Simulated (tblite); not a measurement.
# C₄H₆S₂Si: molecular dynamics (part 2 of 2)

Continued. System: C₄H₆S₂Si, SMILES [SiH3]Sc1cccs1. Method: GFN2-xTB Langevin dynamics, gas phase (tblite 0.8.0). It belongs to a series of runs on one base structure; here: H on C replaced by SSiH3.

Geometry of the input (Å):
```
Si 2.6617  1.0141  -0.0456
S  1.4213  -0.3175  1.1136
C  -0.0755  -0.3401  0.2113
C  -1.2080  -1.0006  0.5851
C  -2.2614  -0.8470  -0.3425
C  -1.9235  -0.0773  -1.4056
S  -0.2965  0.4840  -1.3026
H  1.9884  2.3045  -0.1042
H  2.8378  0.4251  -1.3666
H  3.8729  1.0181  0.7556
H  -1.2735  -1.5715  1.4927
H  -3.2308  -1.2952  -0.2182
H  -2.5172  0.2039  -2.2519
```

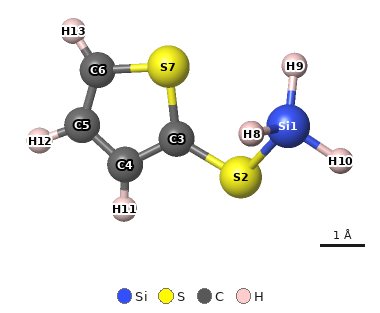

The geometry at step 31 of the log (ball-and-stick view, seen at a tilt; atoms are numbered from 1 in the order of the input).

### Trajectory as extended XYZ, continued
```
13
Properties=species:S:1:pos:R:3:forces:R:3 step=21 time_fs=525.0 energy=-539.79701 temperature=225.7
Si    2.5435    0.6274    0.3957    0.4434   0.4401   0.4970
S     1.0191   -0.3987    1.5030   -0.8018  -0.1743   0.1040
C    -0.4721   -0.3585    0.5090   -0.4543  -0.2809   1.0053
C    -1.7553   -0.6098    0.9625    0.0710  -0.0052  -0.8168
C    -2.7428   -0.6097   -0.1091    1.5268   0.2339   1.3673
C    -2.1447   -0.3861   -1.2781    0.9146   0.7800  -1.6074
S    -0.4227   -0.1062   -1.1805   -0.4965  -0.1682  -0.4708
H     2.0383    1.9551    0.1501   -0.2428   0.3291  -0.2065
H     2.7240   -0.1090   -0.8309    0.2174  -0.1675  -0.1610
H     3.6743    0.8539    1.3516   -0.5596  -0.4915  -0.4528
H    -1.9426   -0.8109    2.0012   -0.1501   0.0317  -0.0629
H    -3.8020   -0.6690   -0.0895   -0.3895  -0.2981   0.6171
H    -2.5682   -0.2076   -2.2549   -0.0787  -0.2291   0.1875
13
Properties=species:S:1:pos:R:3:forces:R:3 step=22 time_fs=550.0 energy=-539.82049 temperature=203.9
Si    2.5415    0.6191    0.3382   -0.8840  -1.3080  -0.2075
S     0.9553   -0.4357    1.4960    0.4413   0.4162  -0.4157
C    -0.4887   -0.3856    0.5052   -0.3125   0.1987   0.7932
C    -1.7659   -0.5337    1.0099    0.4334   0.0691  -1.2601
C    -2.6733   -0.4702   -0.0831   -1.4778  -0.6683   0.9981
C    -2.1965   -0.2633   -1.3090    1.5185  -0.0398  -0.6670
S    -0.4572   -0.0986   -1.2071   -0.0876  -0.0875  -0.0936
H     2.0868    1.9116   -0.0494   -0.2028   0.6345   0.0045
H     2.7951   -0.2040   -0.8448   -0.0868   0.0493  -0.0259
H     3.6025    0.3969    1.2527    0.5775   0.1538   0.5812
H    -2.0509   -0.7431    2.0351    0.2859   0.1680  -0.4387
H    -3.7265   -0.6792   -0.0049   -0.2015   0.0975   0.4321
H    -2.6482   -0.3636   -2.2815   -0.0036   0.3164   0.2993
13
Properties=species:S:1:pos:R:3:forces:R:3 step=24 time_fs=600.0 energy=-539.87017 temperature=156.6
Si    2.4212    0.4586    0.2397    0.0428  -0.7870   0.3381
S     0.8867   -0.5644    1.4397    0.2232   0.3307  -0.6625
C    -0.5434   -0.3907    0.4145    0.9546   0.0255   0.5955
C    -1.7848   -0.4550    0.9594    0.1817  -0.4555   0.0368
C    -2.7414   -0.3330   -0.0507   -1.2843  -0.3372   0.1091
C    -2.2987   -0.1876   -1.3116    0.6497   0.0310  -0.5689
S    -0.5489   -0.1475   -1.3209   -0.3828  -0.0815   0.5528
H     1.8642    1.7548   -0.1066    0.0887   0.1262   0.0934
H     2.5245   -0.3710   -0.9853    0.1395   0.2531   0.3681
H     3.5649    0.3708    1.2026   -0.5653   0.1472  -0.5984
H    -2.0346   -0.7466    1.9858    0.3819   0.4903  -0.6150
H    -3.7632   -0.4446    0.2323   -0.6085   0.1169  -0.2386
H    -2.8171   -0.1659   -2.2670    0.1787   0.1406   0.5897
13
Properties=species:S:1:pos:R:3:forces:R:3 step=25 time_fs=625.0 energy=-539.89781 temperature=206.9
Si    2.3745    0.3971    0.2393   -0.4387   0.3945  -0.3653
S     0.8579   -0.5660    1.4067   -0.9134  -0.1566  -0.5692
C    -0.6289   -0.4191    0.3738    1.6039  -0.0991   1.4079
C    -1.8807   -0.4603    0.8855    0.2699   0.8043   0.9136
C    -2.8481   -0.2237   -0.0832   -0.8315  -0.3570  -0.4628
C    -2.3238   -0.1369   -1.3257    0.3376   0.2649  -0.1592
S    -0.5959   -0.1650   -1.2953   -0.0783  -0.1977  -0.9945
H     1.8742    1.7653    0.0660    0.1073  -0.1488  -0.0851
H     2.6304   -0.2871   -1.0173   -0.1180  -0.0534  -0.0602
H     3.5010    0.3150    1.1069    0.4720  -0.0309   0.4288
H    -2.0234   -0.3613    1.9404   -0.2343  -0.4910   0.2494
H    -3.9067   -0.1934    0.1098    0.0264  -0.0092   0.0231
H    -2.8113    0.0102   -2.2563   -0.2030   0.0799  -0.3265
13
Properties=species:S:1:pos:R:3:forces:R:3 step=26 time_fs=650.0 energy=-539.83958 temperature=180.2
Si    2.3612    0.3531    0.2240   -0.4981   0.0990  -0.7522
S     0.8009   -0.5778    1.3579   -0.1298  -0.1945   0.6824
C    -0.6693   -0.3237    0.4979   -0.8262  -0.0221  -1.6993
C    -1.9786   -0.3122    0.9152    0.7548  -0.9361  -0.0790
C    -2.9100   -0.2241   -0.1297   -0.1349   0.9345  -0.9272
C    -2.3525    0.0057   -1.3563    0.1631  -0.5436   0.6816
S    -0.6591   -0.2267   -1.3128    0.5334   0.4840   1.0829
H     2.0504    1.7603    0.0357   -0.0792   0.0505  -0.0335
H     2.4369   -0.3832   -1.0354    0.0635   0.0887   0.0478
H     3.4491    0.1483    1.1088    0.6382  -0.1455   0.4762
H    -2.2602   -0.6028    1.9039   -0.0042   0.3448   0.3780
H    -3.9747   -0.1618   -0.0312   -0.1679  -0.0492   0.3739
H    -2.7918    0.2363   -2.2953   -0.3126  -0.1106  -0.2316
13
Properties=species:S:1:pos:R:3:forces:R:3 step=27 time_fs=675.0 energy=-539.90651 temperature=234.0
Si    2.3595    0.3257    0.1590   -0.4185  -0.5261  -0.1458
S     0.7240   -0.5925    1.3497    1.1822  -0.0364   0.2946
C    -0.6774   -0.3119    0.4175   -1.1023  -0.0173  -0.4888
C    -1.9751   -0.2367    0.8691    1.0145   0.1266   1.3291
C    -2.9221   -0.0765   -0.1152   -0.0456   0.3680  -2.1300
C    -2.3789   -0.0104   -1.3774    0.0931  -0.4376  -0.0388
S    -0.6537   -0.2673   -1.3093   -0.4902   0.2607  -0.5488
H     1.8762    1.6955    0.0728    0.1551   0.0893  -0.0543
H     2.4619   -0.3027   -1.1985   -0.0643   0.2253   0.6913
H     3.5104    0.0568    1.0268   -0.2592   0.0893  -0.1754
H    -2.1814   -0.2080    1.9256   -0.0652  -0.1367   0.0068
H    -3.9697    0.0659   -0.0214   -0.4714  -0.0344   0.4751
H    -2.8865    0.0527   -2.3489    0.4718   0.0293   0.7850
13
Properties=species:S:1:pos:R:3:forces:R:3 step=28 time_fs=700.0 energy=-539.85639 temperature=153.0
Si    2.3456    0.2981    0.1676    0.4592   0.0123   0.7548
S     0.7367   -0.6103    1.2947   -0.3044   0.0133   0.0567
C    -0.7452   -0.3425    0.3540    1.1089   0.2858   0.3914
C    -1.9984   -0.1106    0.8556    1.3226  -0.1168   1.2415
C    -2.8802    0.1006   -0.1741   -0.8849  -0.2926  -1.9801
C    -2.3507   -0.0586   -1.4280    0.5951   0.5184   0.7441
S    -0.6404   -0.2405   -1.3729   -0.3678  -0.4452   0.2967
H     2.1701    1.7465    0.1533   -0.1113  -0.0587  -0.0578
H     2.3871   -0.3126   -1.1294   -0.0185  -0.1402  -0.4137
H     3.5281   -0.0687    0.9933   -0.5324   0.0988  -0.2857
H    -2.1743   -0.0726    1.9384   -0.0571  -0.0605  -0.8120
H    -3.9194    0.2945   -0.1463   -0.7328   0.0948   0.5733
H    -2.7874    0.0730   -2.3769   -0.4765   0.0906  -0.5092
13
Properties=species:S:1:pos:R:3:forces:R:3 step=29 time_fs=725.0 energy=-539.88340 temperature=181.7
Si    2.3490    0.2373    0.1957   -0.5688   0.2228   0.3242
S     0.7104   -0.6265    1.3116   -0.2480   0.0734  -0.0722
C    -0.6750   -0.2406    0.3175   -0.2492  -0.2267  -0.4457
C    -1.9675   -0.0861    0.7286    0.5306  -0.6169   1.4086
C    -2.8804    0.1062   -0.2930   -1.5049   0.2526  -1.0285
C    -2.3416    0.1576   -1.5386    0.6969  -0.5611  -0.4926
S    -0.6374   -0.2329   -1.4256   -0.0949   0.5834  -0.2849
H     2.1179    1.6763    0.1582    0.1404   0.0582   0.1648
H     2.2085   -0.2340   -1.1443    0.1476  -0.3448  -0.5789
H     3.3838   -0.3286    1.0122    0.4343   0.0370   0.0849
H    -2.2387   -0.2549    1.7674    0.0342   0.3789  -0.2697
H    -3.9597    0.1766   -0.1479    0.4539   0.1716   0.1114
H    -2.7614    0.2538   -2.5537    0.2280  -0.0283   1.0787
13
Properties=species:S:1:pos:R:3:forces:R:3 step=31 time_fs=775.0 energy=-539.85059 temperature=159.5
Si    2.3872    0.1136    0.2240   -0.4033  -0.0521   0.1298
S     0.6428   -0.6967    1.2490   -0.0150  -0.2104  -0.3235
C    -0.7237   -0.3698    0.1872    0.9080   0.5972   0.6689
C    -1.9765   -0.0808    0.6385    1.0218  -1.3989   1.4734
C    -2.8416    0.1588   -0.3908   -2.1502   0.5532  -0.5307
C    -2.2800    0.1638   -1.6159    0.1917   0.3020  -0.5239
S    -0.5775   -0.0784   -1.4979    0.0707  -0.3300  -0.4611
H     2.1014    1.5499    0.3125    0.2426  -0.1239  -0.1232
H     2.5031   -0.3656   -1.1633   -0.0449   0.0635   0.3439
H     3.3592   -0.4333    1.1649    0.0647   0.1674  -0.1895
H    -2.2594   -0.3379    1.6519    0.0308   0.4636  -0.1404
H    -3.8815    0.3592   -0.1534    0.0850  -0.0961  -0.4693
H    -2.7143    0.3183   -2.5862   -0.0020   0.0646   0.1454
13
Properties=species:S:1:pos:R:3:forces:R:3 step=32 time_fs=800.0 energy=-539.89053 temperature=194.9
Si    2.3593    0.0587    0.2734    0.4757  -1.0845  -0.0217
S     0.6395   -0.7858    1.2697   -0.7918   0.7228  -0.5341
C    -0.7199   -0.2037    0.2122    1.3516  -0.8173  -0.0411
C    -2.0085   -0.1593    0.6122    0.0425   0.3716   0.1880
C    -2.8955    0.1226   -0.4446    0.2474  -0.0284  -0.1457
C    -2.2879    0.2356   -1.6452    0.2367   0.2784  -0.7729
S    -0.5719   -0.0159   -1.5262   -0.2999   0.1174   0.3145
H     2.2661    1.4589    0.0466   -0.2520   0.7265  -0.0765
H     2.3709   -0.7367   -0.9572    0.1254   0.1877   0.0055
H     3.5374   -0.2421    1.1100   -0.4540  -0.0027  -0.0970
H    -2.2314   -0.1842    1.6555   -0.3732  -0.2106   0.1986
H    -3.9431    0.2118   -0.3534   -0.7262   0.1182   0.2697
H    -2.7345    0.5315   -2.6050    0.4177  -0.3791   0.7126
13
Properties=species:S:1:pos:R:3:forces:R:3 step=33 time_fs=825.0 energy=-539.81652 temperature=144.3
Si    2.3444   -0.0033    0.2746   -0.5753   0.1844   0.4305
S     0.5593   -0.7727    1.2945    0.9012  -0.0516  -0.0799
C    -0.6798   -0.2394    0.2263    0.5227  -0.0691  -1.8789
C    -1.9695   -0.1923    0.5628   -1.4622   0.2299   0.5474
C    -2.8899    0.0935   -0.4822    0.4412   0.0968  -0.3290
C    -2.2328    0.2620   -1.6757   -0.4518  -0.5297   2.0083
S    -0.5662    0.0134   -1.5320    1.3027  -0.0915   0.4218
H     1.8912    1.3667    0.0783    0.1762   0.0865  -0.1979
H     2.6192   -0.7345   -0.9481   -0.0111  -0.0706  -0.0003
H     3.3158   -0.0827    1.3477    0.1123  -0.1132  -0.0328
H    -2.1438   -0.3575    1.6016   -0.7986   0.0106   0.3461
H    -3.9693    0.1887   -0.4040    0.4549  -0.0724   0.2024
H    -2.6455    0.3660   -2.6151   -0.6120   0.3898  -1.4377
13
Properties=species:S:1:pos:R:3:forces:R:3 step=34 time_fs=850.0 energy=-539.87062 temperature=129.0
Si    2.3196   -0.0203    0.3029   -0.0230   0.8890  -0.2994
S     0.5567   -0.7130    1.2806   -0.0014  -0.3597   0.6725
C    -0.7711   -0.3806    0.2323    0.8168   0.7951  -1.3169
C    -2.0626   -0.2056    0.5868   -0.0517  -1.1030   1.3306
C    -2.9071    0.0752   -0.4832   -0.6682   0.5318  -1.2075
C    -2.2344    0.2162   -1.6607    0.2545   0.5995  -0.4777
S    -0.4885    0.0178   -1.4849   -1.4762  -0.2782   0.7339
H     2.1462    1.3940   -0.1157    0.0002  -0.4248   0.2595
H     2.5981   -0.7962   -0.8686    0.0242  -0.3745  -0.4249
H     3.2703   -0.2561    1.3521    0.2277   0.0123   0.2711
H    -2.3339   -0.4883    1.6087   -0.1992   0.4119  -0.5177
H    -3.9919    0.2362   -0.4612    0.6677  -0.2131   0.2641
H    -2.6445    0.5794   -2.6160    0.4286  -0.4865   0.7123
13
Properties=species:S:1:pos:R:3:forces:R:3 step=35 time_fs=875.0 energy=-539.81503 temperature=178.8
Si    2.3472   -0.0540    0.2935    0.0577  -0.9103   0.0357
S     0.5304   -0.7136    1.3188    0.0577   0.2322   0.0303
C    -0.7989   -0.2918    0.2460    0.7823  -0.6836   0.5080
C    -2.1262   -0.3452    0.5347    1.0541   0.5241   1.3411
C    -2.9047    0.0587   -0.5285    0.2140  -0.0843  -0.6697
C    -2.2099    0.2851   -1.6718    0.0200  -0.3693   0.1072
S    -0.5319    0.0061   -1.3934    0.3464   0.4620  -1.4702
H     2.3653    1.3859    0.0935   -0.1569  -0.0110  -0.1247
H     2.3710   -0.9293   -0.9347    0.1088   0.6205   0.6284
H     3.3282   -0.4251    1.3477   -0.3518   0.0764  -0.4661
H    -2.3705   -0.4465    1.5666   -0.6443  -0.2403   0.2318
H    -3.9293    0.1635   -0.4241   -1.6346   0.1534  -0.0774
H    -2.6035    0.4473   -2.6518    0.1466   0.2301  -0.0744
13
Properties=species:S:1:pos:R:3:forces:R:3 step=36 time_fs=900.0 energy=-539.84288 temperature=181.8
Si    2.3214   -0.0840    0.2691    0.1191  -0.9093   0.0898
S     0.5565   -0.7429    1.3572   -0.8228  -0.0642  -0.3716
C    -0.8492   -0.3701    0.3084    0.5610   0.0990  -0.2687
C    -2.2058   -0.3713    0.5839    2.4366  -0.5339   0.3352
C    -2.9568   -0.0275   -0.5230   -1.2656   0.2425  -0.3098
C    -2.2168    0.2618   -1.6196    0.1804  -0.0712   0.5172
S    -0.5247    0.0785   -1.3782   -0.4883  -0.1837   1.1669
H     2.0999    1.3285    0.1939    0.1334   0.5307  -0.0698
H     2.4672   -0.7105   -1.0642   -0.1515   0.1463   0.3742
H     3.3481   -0.6336    1.1862   -0.3408   0.3406  -0.2821
H    -2.5490   -0.6783    1.5392   -0.3178  -0.0147   0.3994
H    -4.0473   -0.0086   -0.4327    0.5331   0.1581  -0.4220
H    -2.5038    0.6891   -2.5230   -0.5767   0.2598  -1.1588
13
Properties=species:S:1:pos:R:3:forces:R:3 step=38 time_fs=950.0 energy=-539.80496 temperature=201.2
Si    2.2078   -0.1010    0.2318   -0.9519   0.5123   0.0491
S     0.5264   -0.8984    1.3369   -0.6247   0.1206  -0.8478
C    -0.7954   -0.4384    0.2144    0.4301  -0.1540   0.6086
C    -2.1154   -0.5850    0.5408   -0.4045   0.1068   0.5375
C    -2.9616   -0.1899   -0.5147    1.3158   0.4412  -0.5307
C    -2.2702    0.2678   -1.5874    0.0168   0.2576  -0.2398
S    -0.5617    0.2401   -1.4142   -0.3445  -0.6615   1.2059
H     1.7995    1.3133    0.2588    0.4750  -0.1191  -0.0444
H     2.1971   -0.5997   -1.1211    0.0372  -0.1614  -0.2918
H     3.2702   -0.6503    0.9987    0.6163  -0.0402   0.3901
H    -2.5561   -0.8407    1.5268    0.8600  -0.0578  -0.8976
H    -4.0015   -0.1472   -0.5539   -1.2874  -0.2055   0.3761
H    -2.6656    0.7213   -2.4669   -0.1382  -0.0391  -0.3153
13
Properties=species:S:1:pos:R:3:forces:R:3 step=39 time_fs=975.0 energy=-539.87803 temperature=178.9
Si    2.1907   -0.0912    0.2287    0.4826   0.0301  -0.0118
S     0.5136   -0.9491    1.2885    0.1047   0.4884  -0.6403
C    -0.7654   -0.3810    0.2054   -0.0517  -0.7816   0.5514
C    -2.0641   -0.6434    0.4790   -1.4252   0.2653  -1.2301
C    -2.9772   -0.2449   -0.5549    0.4825   0.1470  -0.1326
C    -2.3264    0.3147   -1.6029    0.7486  -0.2904   0.4727
S    -0.6017    0.2763   -1.3671    0.0932   0.6440  -0.5637
H     2.0685    1.3529    0.1192   -0.2892   0.1040  -0.0476
H     2.3537   -0.6851   -1.1081   -0.1220  -0.0095   0.3354
H     3.3020   -0.2997    1.1487   -0.0781  -0.2453  -0.0450
H    -2.4253   -1.1842    1.2960   -0.1411  -0.3942   1.1759
H    -4.0559   -0.3471   -0.6182    0.3556  -0.1013   0.5584
H    -2.7041    0.7290   -2.4996   -0.1600   0.1434  -0.4225
13
Properties=species:S:1:pos:R:3:forces:R:3 step=40 time_fs=1000.0 energy=-539.84863 temperature=173.2
Si    2.2289   -0.0940    0.2804    0.7159  -0.4739  -0.3632
S     0.5064   -0.9456    1.2137    0.4905  -0.5441   1.2395
C    -0.8272   -0.5152    0.2481   -0.0954   0.6543  -1.0534
C    -2.1329   -0.7254    0.4875   -1.7790   0.8139  -0.7747
C    -2.9902   -0.1859   -0.5598   -0.4194  -0.6396   0.7645
C    -2.3145    0.2974   -1.6103    0.5820   0.9105  -0.7910
S    -0.5827    0.3314   -1.2789   -0.7829  -0.3838  -0.3019
H     1.9335    1.2774   -0.0661    0.0321   0.2165   0.0809
H     2.4169   -0.9218   -0.9269    0.0223   0.2266   0.1656
H     3.3351   -0.3476    1.2358   -0.5573   0.1657  -0.2588
H    -2.5901   -1.1301    1.3669    0.2964  -0.2261   0.1725
H    -4.0980   -0.1674   -0.5323    0.9994  -0.2957   0.1272
H    -2.7032    0.7495   -2.5457    0.4953  -0.4244   0.9928
```

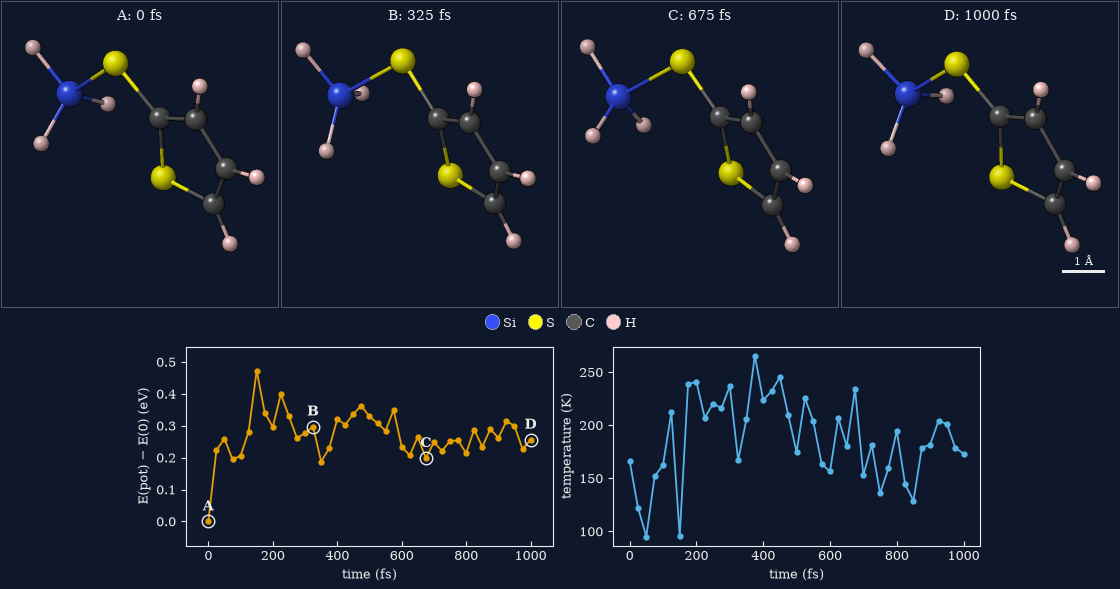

Frames of the molecular dynamics (ball-and-stick, seen at a tilt) above the curves, on which the letters mark them. The trajectory kept here has 41 frames over 1000 fs. The temperature starts at 167 K, ranges from 95 to 266 K and averages 179 K over the second half. The potential energy ends 0.256 eV above its first value. After an unweighted best fit of the last frame on the first, the root-mean-square displacement is 0.11 Å, and H8 has moved furthest (0.18 Å).

### Summary

| quantity | value |
| --- | --- |
| outcome | finished |
| mean temperature over the second half | 179 K |
| trajectory | 41 frames kept, 1000 fs |
| wall time | 51 s |
| peak memory | 0.18 GiB |

Hardware: one thread of Intel Xeon at 2.5 GHz. The host was shared with other jobs.
